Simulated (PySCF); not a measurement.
# C4H10NS (charge −1): geometry relaxation

- system: C4H10NS, charge −1
- method: PBE0-D3(BJ)/ma-def2-SVP geometry optimisation, gas phase (PySCF 2.14.0)

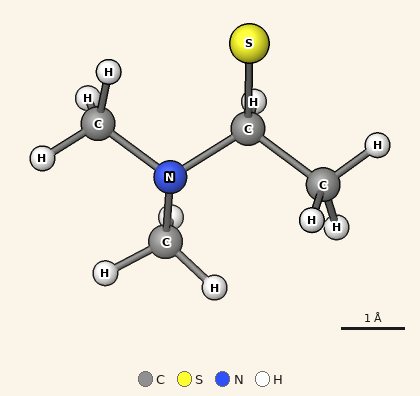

**Figure 1.** The structure as given in the input (ball-and-stick view, seen at a tilt).

The input:
```
{"job": {"xc": "PBE0", "basis": "ma-def2-SVP", "d3": "d3bj", "grid": 1, "kind": "geom"}, "charge": -1, "multiplicity": 1}
C      1.907806    -0.633587    -0.274838
C      0.852539     0.451110    -0.488162
S      1.607064     2.059082    -0.192793
N     -0.308314     0.214102     0.384525
C     -0.982269    -1.026908     0.094350
C     -1.240047     1.315770     0.327822
H      2.092623    -0.739184     0.792413
H      2.830873    -0.314108    -0.754507
H      1.616702    -1.602155    -0.692035
H     -1.332852    -1.093558    -0.956042
H     -0.322485    -1.871043     0.290306
H     -1.853585    -1.115851     0.748797
H     -1.797329     1.353528    -0.627202
H     -1.956748     1.234215     1.149655
H     -0.656682     2.231732     0.430087
H      0.519353     0.421105    -1.554141
```

The first line tells a small driver script what to run in PySCF; the rest is the geometry in Å.

Launched with:
```bash
OMP_NUM_THREADS=1 python <driver script> task.json out
```

Output:
```
step   0  E = -610.74903401  max force = 0.011696
step   1  E = -610.75160518  max force = 0.001398
step   2  E = -610.75171126  max force = 0.000471
step   3  E = -610.75172831  max force = 0.000289
step   4  E = -610.75172536  max force = 0.000140
step   5  E = -610.75172301  max force = 0.000051
step   6  E = -610.75172091  max force = 0.000052
optimisation converged
```

Trajectory as extended XYZ (Å, eV, eV/Å), 7 frames, from step=0 to step=6:
```
16
Properties=species:S:1:pos:R:3:forces:R:3 step=0 energy=-16619.32773
C     1.9078   -0.6336   -0.2748   -0.3903   0.1526  -0.2785
C     0.8525    0.4511   -0.4882    0.3425  -0.0515   0.2828
S     1.6071    2.0591   -0.1928    0.4476   0.6014  -0.0508
N    -0.3083    0.2141    0.3845   -0.3207   0.0064  -0.4196
C    -0.9823   -1.0269    0.0944    0.2797   0.4310   0.2384
C    -1.2401    1.3158    0.3278    0.1347  -0.3950   0.2670
H     2.0926   -0.7392    0.7924    0.1112  -0.0243   0.4506
H     2.8309   -0.3141   -0.7545    0.2700   0.0512  -0.1566
H     1.6167   -1.6022   -0.6920   -0.1121  -0.4647  -0.1225
H    -1.3329   -1.0936   -0.9560   -0.1150  -0.0301  -0.2798
H    -0.3225   -1.8710    0.2903    0.1650  -0.3660   0.0234
H    -1.8536   -1.1159    0.7488   -0.2851  -0.1273   0.1519
H    -1.7973    1.3535   -0.6272   -0.1709   0.0277  -0.3103
H    -1.9567    1.2342    1.1497   -0.3296  -0.0418   0.2376
H    -0.6567    2.2317    0.4301    0.0722   0.3376   0.0164
H     0.5193    0.4211   -1.5541   -0.0992  -0.1074  -0.0501
16
Properties=species:S:1:pos:R:3:forces:R:3 step=1 energy=-16619.39769
C     1.8999   -0.6417   -0.2555    0.0550  -0.0337   0.0070
C     0.8881    0.4825   -0.4667   -0.0700   0.0176  -0.0474
S     1.6763    2.1041   -0.1865   -0.0516  -0.0654   0.0380
N    -0.3156    0.2364    0.3604    0.0471   0.0252  -0.0192
C    -0.9577   -1.0161    0.0802   -0.0535  -0.0719   0.0032
C    -1.2730    1.3084    0.3215   -0.0134   0.0634  -0.0375
H     2.1270   -0.7271    0.8207    0.0133   0.0110  -0.0291
H     2.8290   -0.3774   -0.7783   -0.0173  -0.0068   0.0032
H     1.5633   -1.6278   -0.6335   -0.0144   0.0436   0.0298
H    -1.3154   -1.0985   -0.9814    0.0232   0.0036   0.0430
H    -0.2942   -1.8723    0.2740   -0.0042   0.0350  -0.0085
H    -1.8435   -1.1349    0.7294    0.0230   0.0047  -0.0247
H    -1.8159    1.3668   -0.6582    0.0309  -0.0059   0.0476
H    -2.0274    1.1776    1.1196    0.0190  -0.0149  -0.0360
H    -0.7340    2.2572    0.4629    0.0004   0.0013   0.0130
H     0.5644    0.4482   -1.5396    0.0124  -0.0069   0.0176
16
Properties=species:S:1:pos:R:3:forces:R:3 step=2 energy=-16619.40058
C     1.8999   -0.6431   -0.2611   -0.0031  -0.0076   0.0146
C     0.8855    0.4810   -0.4648   -0.0037   0.0070   0.0099
S     1.6750    2.0964   -0.1635   -0.0075  -0.0143  -0.0034
N    -0.3169    0.2388    0.3611   -0.0017  -0.0242   0.0007
C    -0.9584   -1.0181    0.0929   -0.0025  -0.0020  -0.0129
C    -1.2725    1.3127    0.3099   -0.0029   0.0158   0.0036
H     2.1552   -0.7113    0.8096    0.0075   0.0077  -0.0181
H     2.8155   -0.3897   -0.8120   -0.0087  -0.0036  -0.0009
H     1.5485   -1.6324   -0.6136   -0.0018   0.0134   0.0101
H    -1.3098   -1.1119   -0.9685    0.0037  -0.0061   0.0070
H    -0.2928   -1.8691    0.2980   -0.0032   0.0115  -0.0003
H    -1.8463   -1.1311    0.7385    0.0062   0.0068  -0.0022
H    -1.7941    1.3773   -0.6793    0.0104   0.0012   0.0080
H    -2.0432    1.1727    1.0897    0.0093  -0.0046  -0.0183
H    -0.7370    2.2602    0.4711   -0.0022  -0.0047   0.0015
H     0.5640    0.4526   -1.5381    0.0003   0.0036   0.0006
16
Properties=species:S:1:pos:R:3:forces:R:3 step=3 energy=-16619.40104
C     1.9013   -0.6455   -0.2463   -0.0076   0.0027  -0.0046
C     0.8878    0.4776   -0.4565    0.0078  -0.0125   0.0018
S     1.6774    2.0906   -0.1491    0.0022   0.0071  -0.0043
N    -0.3213    0.2359    0.3586    0.0013   0.0130   0.0131
C    -0.9661   -1.0169    0.0807    0.0083   0.0030   0.0051
C    -1.2701    1.3160    0.3033   -0.0016  -0.0149   0.0013
H     2.1775   -0.6913    0.8196    0.0004   0.0041   0.0021
H     2.8067   -0.4071   -0.8200    0.0008  -0.0037   0.0003
H     1.5396   -1.6398   -0.5712    0.0036  -0.0060   0.0005
H    -1.3064   -1.1096   -0.9837   -0.0009   0.0032  -0.0093
H    -0.3056   -1.8697    0.2925   -0.0046  -0.0052  -0.0001
H    -1.8604   -1.1261    0.7176   -0.0031   0.0000   0.0001
H    -1.7714    1.3952   -0.6944   -0.0012   0.0068  -0.0078
H    -2.0562    1.1677    1.0650   -0.0049   0.0012   0.0022
H    -0.7342    2.2590    0.4866    0.0002  -0.0017   0.0001
H     0.5746    0.4494   -1.5324   -0.0007   0.0030  -0.0005
16
Properties=species:S:1:pos:R:3:forces:R:3 step=4 energy=-16619.40096
C     1.9022   -0.6498   -0.2311   -0.0015  -0.0006  -0.0032
C     0.8909    0.4730   -0.4517    0.0021   0.0002   0.0001
S     1.6808    2.0866   -0.1476    0.0025   0.0035  -0.0024
N    -0.3237    0.2358    0.3569    0.0036   0.0010   0.0072
C    -0.9722   -1.0134    0.0709    0.0020   0.0024   0.0009
C    -1.2682    1.3194    0.2970   -0.0016  -0.0040   0.0008
H     2.1815   -0.6830    0.8345   -0.0024   0.0018   0.0033
H     2.8067   -0.4203   -0.8099    0.0028  -0.0012   0.0007
H     1.5384   -1.6473   -0.5431    0.0017  -0.0049   0.0003
H    -1.3050   -1.1010   -0.9964    0.0000   0.0026  -0.0030
H    -0.3177   -1.8703    0.2847   -0.0009  -0.0042   0.0003
H    -1.8716   -1.1204    0.7010   -0.0033  -0.0002  -0.0004
H    -1.7583    1.4063   -0.7057   -0.0005   0.0024  -0.0046
H    -2.0630    1.1694    1.0493   -0.0029   0.0016   0.0022
H    -0.7313    2.2596    0.4908   -0.0005  -0.0005  -0.0007
H     0.5837    0.4411   -1.5291   -0.0013   0.0001  -0.0014
16
Properties=species:S:1:pos:R:3:forces:R:3 step=5 energy=-16619.40090
C     1.9022   -0.6539   -0.2203    0.0022   0.0000  -0.0003
C     0.8933    0.4693   -0.4496   -0.0012   0.0021  -0.0023
S     1.6845    2.0832   -0.1504    0.0006  -0.0002   0.0003
N    -0.3247    0.2365    0.3558    0.0018  -0.0026   0.0024
C    -0.9764   -1.0102    0.0654   -0.0017   0.0005  -0.0017
C    -1.2662    1.3227    0.2921   -0.0005   0.0016  -0.0001
H     2.1779   -0.6812    0.8464   -0.0019   0.0002   0.0015
H     2.8090   -0.4291   -0.7973    0.0014  -0.0001   0.0007
H     1.5384   -1.6531   -0.5276   -0.0009  -0.0013   0.0010
H    -1.3047   -1.0943   -1.0037    0.0004   0.0004   0.0004
H    -0.3261   -1.8702    0.2802    0.0004  -0.0007   0.0003
H    -1.8790   -1.1151    0.6911   -0.0013   0.0005  -0.0006
H    -1.7510    1.4122   -0.7130    0.0005  -0.0005  -0.0008
H    -2.0650    1.1741    1.0405   -0.0006   0.0008  -0.0001
H    -0.7280    2.2614    0.4891    0.0005   0.0008  -0.0004
H     0.5893    0.4335   -1.5279    0.0002  -0.0015  -0.0004
16
Properties=species:S:1:pos:R:3:forces:R:3 step=6 energy=-16619.40084
C     1.9017   -0.6576   -0.2126    0.0021   0.0001   0.0010
C     0.8951    0.4664   -0.4485   -0.0018   0.0017  -0.0006
S     1.6880    2.0801   -0.1520   -0.0001  -0.0016   0.0006
N    -0.3255    0.2375    0.3545    0.0006  -0.0027  -0.0015
C    -0.9795   -1.0077    0.0623   -0.0020   0.0002  -0.0017
C    -1.2643    1.3257    0.2875    0.0005   0.0025   0.0001
H     2.1740   -0.6814    0.8551   -0.0011  -0.0005   0.0002
H     2.8107   -0.4362   -0.7876    0.0002  -0.0001   0.0008
H     1.5375   -1.6574   -0.5173   -0.0012   0.0009   0.0010
H    -1.3050   -1.0905   -1.0077    0.0003  -0.0006   0.0011
H    -0.3322   -1.8695    0.2788    0.0000   0.0010   0.0003
H    -1.8843   -1.1103    0.6854    0.0000   0.0006  -0.0006
H    -1.7461    1.4158   -0.7191    0.0006  -0.0010   0.0006
H    -2.0657    1.1794    1.0337    0.0004   0.0006  -0.0012
H    -0.7248    2.2634    0.4854    0.0006   0.0004  -0.0005
H     0.5937    0.4279   -1.5273    0.0008  -0.0016   0.0003
```

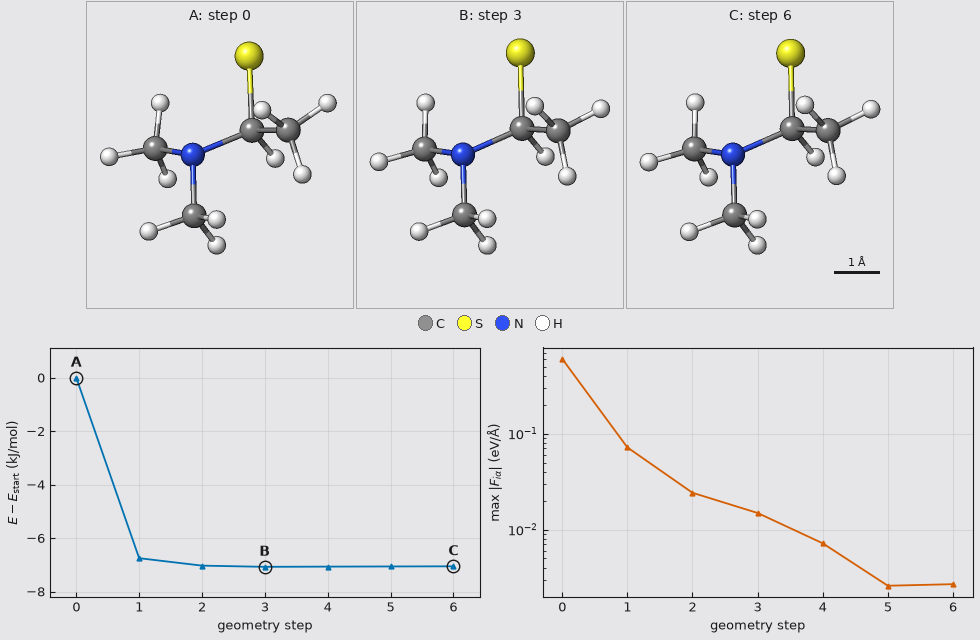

**Figure 2.** Frames of the relaxation (ball-and-stick view, seen at a tilt) above the curves, on which the letters mark them (steps are counted from 0).

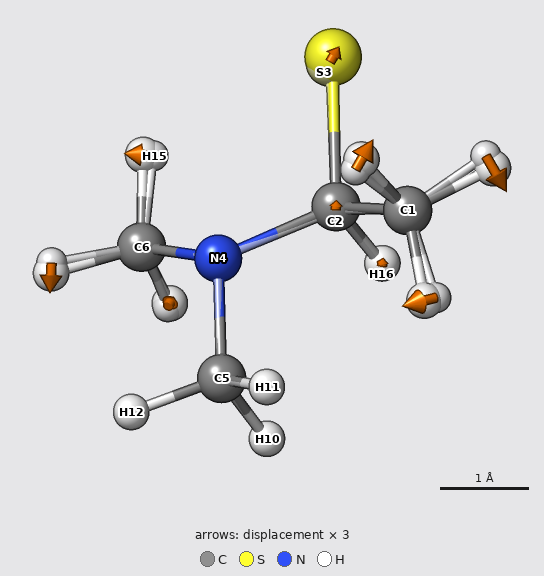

**Figure 3.** Start (faint) and end (solid) with the displacements as orange arrows, magnified 3 times (ball-and-stick view, seen at a tilt). The two geometries are laid on each other by the best rigid fit. After 6 geometry steps the energy has fallen by 7.05 kJ/mol. The largest force component goes from 0.6 to 0.0027 eV/Å. H8 moves most after the best rigid fit: 0.16 Å. Largest moves by element: H 0.16 Å, S 0.07 Å, C 0.04 Å, N 0.03 Å. Among the contacts that change: C2–S3 1.801 → 1.822 Å, C1–H7 1.088 → 1.102 Å, C1–H9 1.094 → 1.107 Å, C5–H10 1.109 → 1.122 Å. Among the angles that change: C2–N4–C6 111.3° → 113.3°. (Atoms are counted from 1 in the order of the input.)

Results in brief:

- outcome: converged
- total energy: −610.751721 hartree
- point group: C1
- hardware: 1 CPU thread, shared host
- wall time: 44 s
- peak memory: 0.65 GiB

Hardware: one thread of Intel Xeon 6975P-C. The machine was shared with other jobs.
